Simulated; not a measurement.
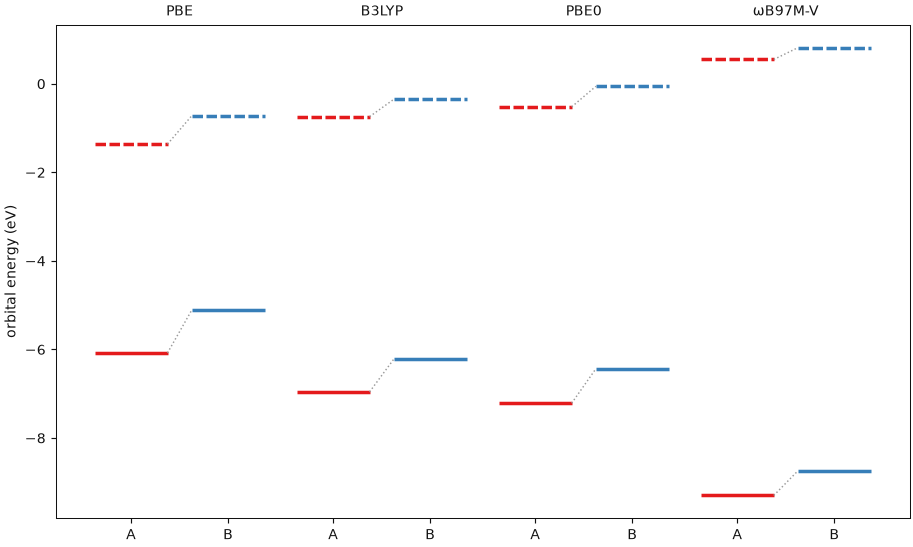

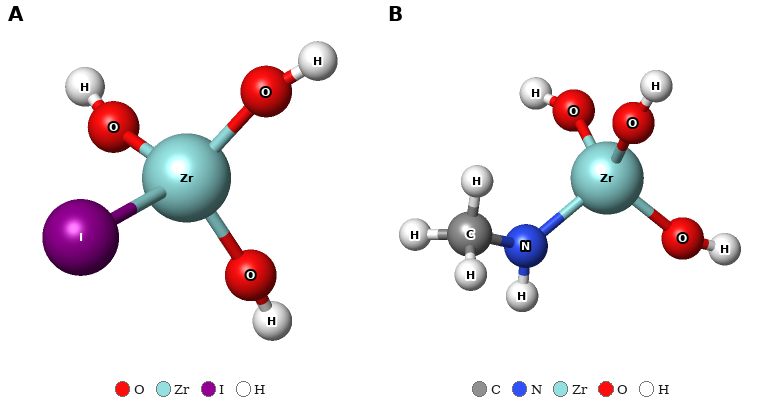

One change: A, ZrH₃O₃I (SMILES [OH][Zr]([OH])([OH])[I]), becomes B, CH₇NO₃Zr (SMILES C[NH][Zr]([OH])([OH])[OH]). I on Zr is replaced by CH₄N (bound through N). HOMO (solid) and LUMO (dashed) computed in def2-TZVPP at PBE0-D4/def2-TZVP geometries, both minima by their frequencies, gas phase. Empty levels above zero depend strongly on the basis.

What does the change do to HOMO and LUMO?

PBE: the HOMO rises by 0.97 eV, the LUMO rises by 0.64 eV, and the separation goes from 4.72 to 4.39 eV. B3LYP: the HOMO rises by 0.74 eV, the LUMO rises by 0.39 eV, and the separation goes from 6.22 to 5.87 eV. PBE0: the HOMO rises by 0.78 eV, the LUMO rises by 0.46 eV, and the separation goes from 6.69 to 6.38 eV. ωB97M-V: the HOMO rises by 0.56 eV, the LUMO rises by 0.27 eV, and the separation goes from 9.85 to 9.56 eV.

Do the functionals agree on the effect?

They agree on the direction for both levels; the HOMO shift lies between 0.56 and 0.97 eV and the LUMO shift between 0.27 and 0.64 eV, while the separations themselves differ by up to 5.2 eV between functionals.

Caveats: core potentials past krypton; spin-orbit coupling is left out, and with I it can shift these values; one conformer of each flexible molecule.
